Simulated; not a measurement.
# Geometry relaxation of CH5BO2

System: CH5BO2.
Method: RKS r2SCANh/def2-SVP.

The input holds or restrains some coordinates. It belongs to a series of runs on one base structure; here: pulled along the bonds that form and break, towards end A. Figures and captions count atoms from 1; the log counts them from 0 in places.

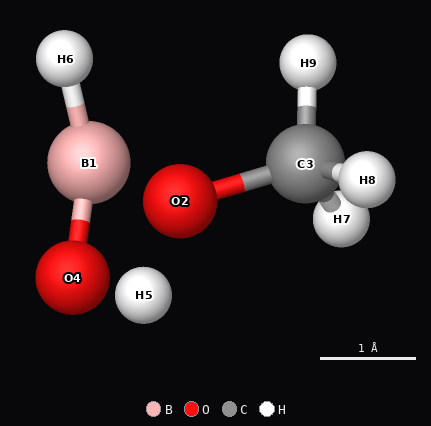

Figure 1. The structure as given in the input (ball-and-stick view, seen at a tilt; atoms are numbered from 1 in the order of the input). Bond lengths as drawn: B–H 1.15 Å, B–O 1.27 Å, C–H 1.09 to 1.10 Å and C–O 1.40 Å.

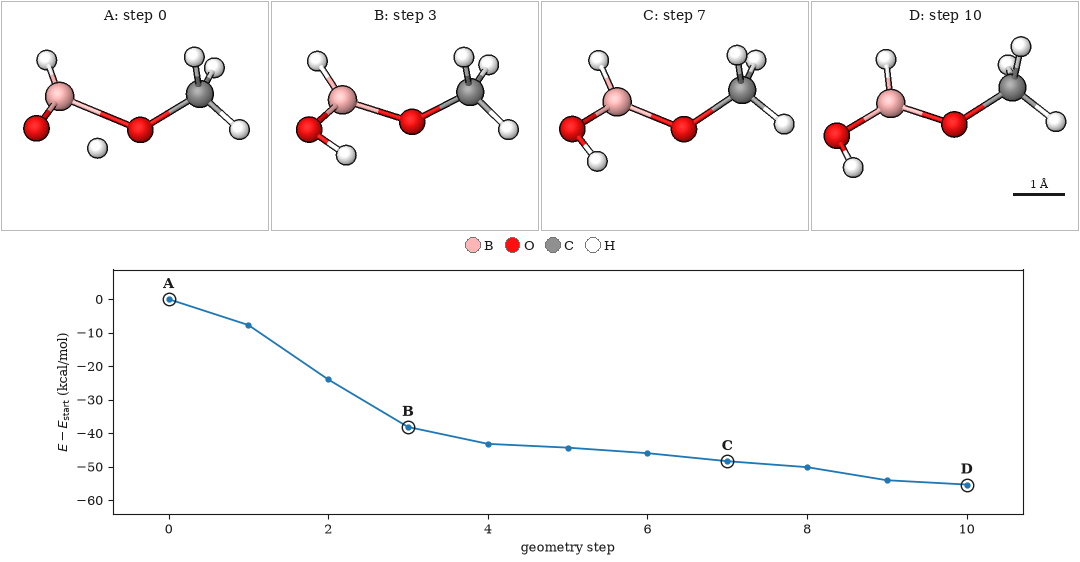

Figure 2. Frames of the restrained relaxation (ball-and-stick view, seen at a tilt) above the curves, on which the letters mark them (the first geometry is step 0 here and step 1 in the log).

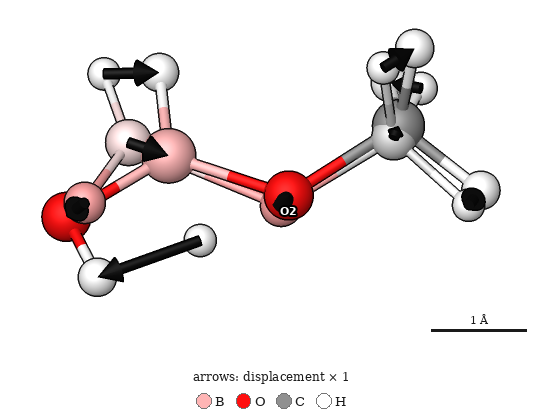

Figure 3. Start (faint) and end (solid) with the displacements as black arrows, at true length (ball-and-stick view, seen at a tilt). The two geometries are laid on each other by the best rigid fit. The atom that moves furthest after the best rigid fit is H5 (1.17 Å). Largest moves by element: H 1.17 Å, O 0.50 Å, B 0.47 Å, C 0.15 Å. Among the contacts that change: B1–O2 1.747 → 1.426 Å, O4–H5 1.280 → 0.968 Å, B1–O4 1.268 → 1.344 Å, B1–H6 1.152 → 1.200 Å. New bonds form: O4–H5 (1.28 → 0.97 Å). Among the angles that change: O4–B1–H6 145.0° → 122.0°, O2–B1–O4 93.7° → 116.1°, B1–O2–C3 126.7° → 119.2°. After 10 geometry steps the energy has fallen by 55.3 kcal/mol. The largest force component goes from 2.8 to 2.2 eV/Å. (Atoms are counted from 1 in the order of the input.)

The input and output of the run follow.

**Input**
```yaml
crystal:
  periodic: [false, false, false]
  atoms:
    - { symbol: B, position_ang: [-1.4656, 0.1978, 0.5293] }
    - { symbol: O, position_ang: [0.2791, 0.2636, 0.4594] }
    - { symbol: C, position_ang: [1.1114, -0.4707, -0.3935] }
    - { symbol: O, position_ang: [-1.6057, 1.428, 0.258] }
    - { symbol: H, position_ang: [-0.3295, 1.3584, 0.1919] }
    - { symbol: H, position_ang: [-2.0161, -0.7781, 0.7975] }
    - { symbol: H, position_ang: [2.1214, -0.0558, -0.3338] }
    - { symbol: H, position_ang: [0.7658, -0.4264, -1.4336] }
    - { symbol: H, position_ang: [1.1391, -1.5168, -0.0753] }
basis:
  gaussian: { orbitals: def2-SVP }
hamiltonian:
  xc: r2scanh
relax:
  f_tol: 0.15
  max_steps: 25
  restrain:
    - { distance: [4, 1], at: 2.27, k: 30.0 }
    - { distance: [0, 1], at: 1.5, k: 30.0 }
    - { distance: [4, 3], at: 0.97, k: 30.0 }
```

Launch command:
```bash
dft run input.yaml --threads 2 --pin off --max-ram 3072MiB --backend cpu --events-out ev --progress --plain --runs-dir out
```

**Log**
```
The last accepted step is kept in [file] (removed where the run ends without a failure and the disk answers)
Engine: dft, x86_64-unknown-linux-gnu
Functional definition: r2SCANh
  parameter a = 0.1
  parameter k0 = 0.174
  parameter k1 = 0.065
  parameter a1 = 4.9479
  exchange = (1 - a)*r2scan_x(k0 = k0, k1 = k1, a1 = a1) + a*exact_x
  correlation = r2scan_c
886 factors; integrals over basis functions are off by at most 3.3e-4 eV
mean field evaluation 1: about -5874.7974 eV, gradient 5.6e1 eV
mean field evaluation 2: about -5864.1266 eV, gradient 9.2e1 eV
mean field evaluation 4: about -5880.6856 eV, gradient 6.0e0 eV
mean field evaluation 8: about -5880.7537 eV, gradient 4.9e-1 eV
mean field evaluation 16: about -5880.7541 eV, gradient 9.8e-6 eV
mean field -5880.75414341 eV, -216.1137286519 hartree, gradient 9.8e-6 eV, S^2 0.000000; 0 other end points of the search recorded, 0 dependent functions left out
the calculation of the forces begins
reference -5880.75415172 eV, -216.1137289575 hartree; 16, 16 occupied and 65, 65 virtual orbitals, 886 factors
relax step   1: F+E_penalty+E_count = -5880.75414341 eV  Δ(F+E_penalty+E_count) = +0.000e0 eV  max|allowed force component| = 2.780e0 eV/Å  E_restraint = 17.03405548 eV  max|allowed force component, restraints' pulls added| = 2.532e1 eV/Å  Δτ_max = 0.0000 Å  (26 SCF iters, accepted)
  distance H 4 - O 1 = 1.2808 Å
  distance B 0 - O 1 = 1.7473 Å
  distance H 4 - O 3 = 1.2798 Å
these checks for a lower state are left out or cut short: starts, cluster_reference, orbital_swaps, neighbouring_geometries, increment
886 factors; integrals over basis functions are off by at most 5.7e-4 eV
mean field -5881.08915025 eV, -216.1260399263 hartree, gradient 8.5e-5 eV, S^2 0.000000; 0 other end points of the search recorded, 0 dependent functions left out
[... from here on the field's lines of each further geometry are left out, up to the last ...]
relax step   2: F+E_penalty+E_count = -5881.08915025 eV  Δ(F+E_penalty+E_count) = -3.350e-1 eV  max|allowed force component| = 3.960e0 eV/Å  E_restraint = 7.68881046 eV  max|allowed force component, restraints' pulls added| = 1.719e1 eV/Å  Δτ_max = 0.1948 Å  (30 SCF iters, accepted)
relax step   3: F+E_penalty+E_count = -5881.79319717 eV  Δ(F+E_penalty+E_count) = -7.040e-1 eV  max|allowed force component| = 4.094e0 eV/Å  E_restraint = 2.24660007 eV  max|allowed force component, restraints' pulls added| = 1.050e1 eV/Å  Δτ_max = 0.1957 Å  (28 SCF iters, accepted)
relax step   4: F+E_penalty+E_count = -5882.40776926 eV  Δ(F+E_penalty+E_count) = -6.146e-1 eV  max|allowed force component| = 2.694e0 eV/Å  E_restraint = 0.19176049 eV  max|allowed force component, restraints' pulls added| = 2.819e0 eV/Å  Δτ_max = 0.1924 Å  (27 SCF iters, accepted)
relax step   5: F+E_penalty+E_count = -5882.62619066 eV  Δ(F+E_penalty+E_count) = -2.184e-1 eV  max|allowed force component| = 2.535e0 eV/Å  E_restraint = 0.08735897 eV  max|allowed force component, restraints' pulls added| = 2.324e0 eV/Å  Δτ_max = 0.1500 Å  (27 SCF iters, accepted)
relax step   6: F+E_penalty+E_count = -5882.67512258 eV  Δ(F+E_penalty+E_count) = -4.893e-2 eV  max|allowed force component| = 1.744e0 eV/Å  E_restraint = 0.07383158 eV  max|allowed force component, restraints' pulls added| = 5.536e-1 eV/Å  Δτ_max = 0.0746 Å  (28 SCF iters, accepted)
relax step   7: F+E_penalty+E_count = -5882.74663995 eV  Δ(F+E_penalty+E_count) = -7.152e-2 eV  max|allowed force component| = 1.950e0 eV/Å  E_restraint = 0.06838464 eV  max|allowed force component, restraints' pulls added| = 2.846e-1 eV/Å  Δτ_max = 0.1375 Å  (26 SCF iters, accepted)
relax step   8: F+E_penalty+E_count = -5882.85047636 eV  Δ(F+E_penalty+E_count) = -1.038e-1 eV  max|allowed force component| = 1.985e0 eV/Å  E_restraint = 0.05909052 eV  max|allowed force component, restraints' pulls added| = 4.600e-1 eV/Å  Δτ_max = 0.1997 Å  (27 SCF iters, accepted)
relax step   9: F+E_penalty+E_count = -5882.92764341 eV  Δ(F+E_penalty+E_count) = -7.717e-2 eV  max|allowed force component| = 2.067e0 eV/Å  E_restraint = 0.06442798 eV  max|allowed force component, restraints' pulls added| = 1.451e0 eV/Å  Δτ_max = 0.1950 Å  (31 SCF iters, accepted)
relax step  10: F+E_penalty+E_count = -5883.09678293 eV  Δ(F+E_penalty+E_count) = -1.691e-1 eV  max|allowed force component| = 2.312e0 eV/Å  E_restraint = 0.06940666 eV  max|allowed force component, restraints' pulls added| = 5.661e-1 eV/Å  Δτ_max = 0.1999 Å  (26 SCF iters, accepted)
the calculation of the forces begins
reference -5883.15275967 eV, -216.2018761735 hartree; 16, 16 occupied and 65, 65 virtual orbitals, 886 factors
relax step  11: F+E_penalty+E_count = -5883.15275130 eV  Δ(F+E_penalty+E_count) = -5.597e-2 eV  max|allowed force component| = 2.180e0 eV/Å  E_restraint = 0.08390796 eV  max|allowed force component, restraints' pulls added| = 1.109e-1 eV/Å  Δτ_max = 0.1997 Å  (27 SCF iters, accepted)
  distance H 4 - O 1 = 2.2787 Å
  distance B 0 - O 1 = 1.4257 Å
  distance H 4 - O 3 = 0.9684 Å
886 factors; integrals over basis functions are off by at most 1.2e-3 eV
mean field evaluation 96: about -5883.1528 eV, gradient 1.2e-3 eV
mean field -5883.15275130 eV, -216.2018758662 hartree, gradient 1.1e-5 eV, S^2 0.000000; 1 other end points of the search recorded, 0 dependent functions left out
the calculation of the forces begins
reference -5883.15275967 eV, -216.2018761735 hartree; 16, 16 occupied and 65, 65 virtual orbitals, 886 factors
Total energy: -5883.15275967 eV, -216.2018761735 hartree
Atom 0 at    -1.022570     0.266185     0.387939 Å, force     2.180405     0.403672    -0.623630 eV/Å
Atom 1 at     0.337516     0.472374     0.013303 Å, force    -2.034900    -0.551053     0.468203 eV/Å
Atom 2 at     1.110738    -0.630751    -0.403558 Å, force     0.016274     0.037144     0.075235 eV/Å
Atom 3 at    -1.746258     1.374483     0.621364 Å, force     0.077289     0.103272    -0.004739 eV/Å
Atom 4 at    -1.163883     2.129414     0.451842 Å, force    -0.217107     0.098784     0.089797 eV/Å
Atom 5 at    -1.493377    -0.833202     0.484287 Å, force    -0.071824    -0.076359     0.037046 eV/Å
Atom 6 at     2.167501    -0.433580    -0.161026 Å, force    -0.110940    -0.054846    -0.058700 eV/Å
Atom 7 at     1.014682    -0.783976    -1.491054 Å, force     0.090940     0.030821     0.011604 eV/Å
Atom 8 at     0.795551    -1.560946     0.096804 Å, force     0.069863     0.008564     0.005185 eV/Å
Dipole moment:     0.285239    -0.053801    -0.128046 e Å
```

**Trajectory as extended XYZ (Å, eV, eV/Å), 11 frames, from step=1 to step=11**
```
9
Properties=species:S:1:pos:R:3:forces:R:3 step=1 energy=-5880.75414
B    -1.4656    0.1978    0.5293    2.7798   0.6419  -0.2787
O     0.2791    0.2636    0.4594   -2.1712   0.3207   0.4339
C     1.1114   -0.4707   -0.3935   -0.0786   0.0839  -0.0464
O    -1.6057    1.4280    0.2580    0.2008   0.8711  -0.1822
H    -0.3295    1.3584    0.1919   -0.5613  -0.6286   0.1088
H    -2.0161   -0.7781    0.7975   -0.4805  -1.0201   0.2476
H     2.1214   -0.0558   -0.3338    0.2342  -0.0163  -0.0556
H     0.7658   -0.4264   -1.4336    0.0166  -0.0445  -0.2701
H     1.1391   -1.5168   -0.0753    0.0602  -0.2081   0.0427
9
Properties=species:S:1:pos:R:3:forces:R:3 step=2 energy=-5881.08915
B    -1.3960    0.2008    0.5260    3.9604  -2.0077   0.1076
O     0.2766    0.1317    0.5093   -3.2474   1.4838   0.4580
C     1.1184   -0.4872   -0.3978   -0.4004  -0.7188   0.2686
O    -1.5775    1.4360    0.2554    1.6879   1.8838  -0.5413
H    -0.4489    1.5090    0.1597   -2.4071   0.0416   0.3637
H    -2.0066   -0.7807    0.7967   -0.2819  -0.0152   0.0101
H     2.1234   -0.0560   -0.3326    0.1302   0.0523   0.0220
H     0.7646   -0.4262   -1.4361    0.0159   0.0097  -0.2513
H     1.1458   -1.5274   -0.0806    0.5425  -0.7295  -0.4373
9
Properties=species:S:1:pos:R:3:forces:R:3 step=3 energy=-5881.79320
B    -1.3063    0.1746    0.5257    4.0940  -0.9430   0.0073
O     0.2648    0.0157    0.5570   -4.0080   1.7724   0.6591
C     1.1142   -0.5035   -0.3942   -0.1196  -0.9271   0.1488
O    -1.5341    1.4567    0.2467   -0.0596  -0.2954   0.0127
H    -0.5743    1.6560    0.1287   -0.4916   0.7624   0.0225
H    -2.0072   -0.7766    0.7960   -0.0472   0.5260  -0.1521
H     2.1202   -0.0547   -0.3310   -0.1323   0.0435   0.0995
H     0.7641   -0.4253   -1.4375   -0.0630   0.0679  -0.0490
H     1.1585   -1.5429   -0.0916    0.8273  -1.0067  -0.7487
9
Properties=species:S:1:pos:R:3:forces:R:3 step=4 energy=-5882.40777
B    -1.2042    0.1538    0.5289    2.2911  -0.2799   0.1865
O     0.2368   -0.0764    0.6098   -2.6942   1.4060   0.0178
C     1.1026   -0.5328   -0.3796    0.1453  -0.5886   0.1024
O    -1.5463    1.4416    0.2455    0.7984  -0.7233  -0.0423
H    -0.6533    1.8265    0.0874   -0.8828   0.2228   0.1443
H    -1.9949   -0.7511    0.7874    0.2308   0.6327  -0.2092
H     2.1031   -0.0535   -0.3225   -0.3684  -0.0344   0.2208
H     0.7591   -0.4213   -1.4286   -0.1957   0.0521   0.2662
H     1.1970   -1.5868   -0.1286    0.6756  -0.6873  -0.6866
9
Properties=species:S:1:pos:R:3:forces:R:3 step=5 energy=-5882.62619
B    -1.1504    0.1803    0.5686    1.8752  -2.5352  -0.0604
O     0.2463   -0.0929    0.6561   -1.4232   0.4407   0.1127
C     1.0952   -0.5755   -0.3534   -0.0153   0.0491  -0.0368
O    -1.5401    1.3657    0.1649    0.4305   2.0821  -0.2019
H    -0.7140    1.8973    0.0942   -0.8342  -0.1098  -0.1417
H    -1.9891   -0.6763    0.7693    0.1766   0.1608   0.1509
H     2.0656   -0.0471   -0.2996   -0.1230  -0.1553   0.0993
H     0.7021   -0.3909   -1.3744   -0.0348  -0.1261   0.1922
H     1.2841   -1.6606   -0.2258   -0.0517   0.1938  -0.1143
9
Properties=species:S:1:pos:R:3:forces:R:3 step=6 energy=-5882.67512
B    -1.1584    0.1517    0.5002    1.5955  -0.3251   0.7500
O     0.2473   -0.0821    0.6370   -1.7436   0.3473  -0.3240
C     1.1076   -0.5789   -0.3535   -0.0463  -0.0650  -0.0958
O    -1.5566    1.4100    0.2139    0.4395  -0.1615  -0.1372
H    -0.7312    1.9096    0.0927   -0.3592   0.2014  -0.0078
H    -1.9918   -0.6783    0.7979    0.1485   0.0561  -0.2772
H     2.0774   -0.0580   -0.2887   -0.0561  -0.0739   0.0439
H     0.7135   -0.4129   -1.3738    0.0570  -0.0471   0.0706
H     1.2921   -1.6612   -0.2257   -0.0353   0.0678  -0.0226
9
Properties=species:S:1:pos:R:3:forces:R:3 step=7 energy=-5882.74664
B    -1.1349    0.1673    0.5233    1.9498  -0.2170   0.2123
O     0.2904    0.0411    0.5939   -1.7396   0.3353  -0.2194
C     1.1109   -0.5813   -0.3581   -0.0963  -0.1861   0.0869
O    -1.6059    1.4008    0.2545    0.0703  -0.0758  -0.0120
H    -0.8288    1.9554    0.0852   -0.2222   0.1456   0.0628
H    -1.8979   -0.7382    0.7637    0.0669   0.0499  -0.1327
H     2.1296   -0.1790   -0.2649   -0.0110   0.0027   0.0310
H     0.7687   -0.3937   -1.3898    0.0234  -0.0041  -0.0185
H     1.1679   -1.6724   -0.2078   -0.0413  -0.0505  -0.0104
9
Properties=species:S:1:pos:R:3:forces:R:3 step=8 energy=-5882.85048
B    -1.1054    0.1971    0.4757    1.9623   0.1897   0.2028
O     0.3330    0.1792    0.4976   -1.9853   0.1486  -0.4393
C     1.1229   -0.6090   -0.3641   -0.1461  -0.2401   0.1488
O    -1.6794    1.4164    0.3293    0.3972  -0.3167   0.1282
H    -0.9492    2.0470    0.2154   -0.2846   0.0433   0.0225
H    -1.7986   -0.7769    0.6605    0.1253   0.0433  -0.2137
H     2.1632   -0.2599   -0.2918   -0.0405  -0.0393   0.0486
H     0.8109   -0.5069   -1.4200    0.0250  -0.0133   0.0993
H     1.1026   -1.6870   -0.1029   -0.0534   0.1844   0.0028
9
Properties=species:S:1:pos:R:3:forces:R:3 step=9 energy=-5882.92764
B    -1.0660    0.2326    0.4498    1.9220   0.5566   0.0128
O     0.3761    0.3330    0.3857   -2.0666  -0.8595  -0.7172
C     1.1266   -0.6328   -0.3694   -0.2102  -0.0079   0.4218
O    -1.7430    1.4186    0.4416    0.9105  -0.3321  -0.0391
H    -1.0764    2.1234    0.2982   -0.5536  -0.3590   0.1816
H    -1.6758   -0.8255    0.5410    0.3036   0.3831  -0.1359
H     2.1948   -0.3607   -0.2980   -0.2297  -0.0794   0.1177
H     0.8615   -0.5995   -1.4465   -0.0372  -0.0330   0.2893
H     1.0021   -1.6891   -0.0025   -0.0387   0.7313  -0.1309
9
Properties=species:S:1:pos:R:3:forces:R:3 step=10 energy=-5883.09678
B    -1.0482    0.2512    0.3995    2.3125   0.5231  -0.3818
O     0.3630    0.4025    0.1987   -2.2602  -0.2567   0.2393
C     1.1206   -0.6374   -0.3700   -0.0395   0.0498  -0.1767
O    -1.7455    1.3995    0.5363    0.2409  -0.1186   0.0383
H    -1.1163    2.1285    0.4205   -0.2370   0.0167   0.0880
H    -1.5823   -0.8233    0.4301   -0.0554  -0.0631   0.0059
H     2.1888   -0.3835   -0.2815   -0.1077  -0.0811   0.0860
H     0.8887   -0.7268   -1.4478    0.0959  -0.1169   0.1129
H     0.9310   -1.6108    0.1141    0.0505   0.0469  -0.0119
9
Properties=species:S:1:pos:R:3:forces:R:3 step=11 energy=-5883.15275
B    -1.0226    0.2662    0.3879    2.1804   0.4037  -0.6236
O     0.3375    0.4724    0.0133   -2.0349  -0.5511   0.4682
C     1.1107   -0.6308   -0.4036    0.0163   0.0371   0.0752
O    -1.7463    1.3745    0.6214    0.0773   0.1033  -0.0047
H    -1.1639    2.1294    0.4518   -0.2171   0.0988   0.0898
H    -1.4934   -0.8332    0.4843   -0.0718  -0.0764   0.0370
H     2.1675   -0.4336   -0.1610   -0.1109  -0.0548  -0.0587
H     1.0147   -0.7840   -1.4911    0.0909   0.0308   0.0116
H     0.7956   -1.5609    0.0968    0.0699   0.0086   0.0052
```

**Results in brief**

- outcome: converged under the restraints of the input
- total energy: −5883.1528 eV
- mean-field energy: −5883.1528 eV
- largest force (length of the vector) at the end, held atoms and coordinates included: 2.303 eV/Å
- hardware: 2 threads of Intel Xeon (Granite Rapids), 16 GiB of memory available, shared host
- wall time: 14 s (CPU time 26 s)
- peak memory: 0.17 GiB
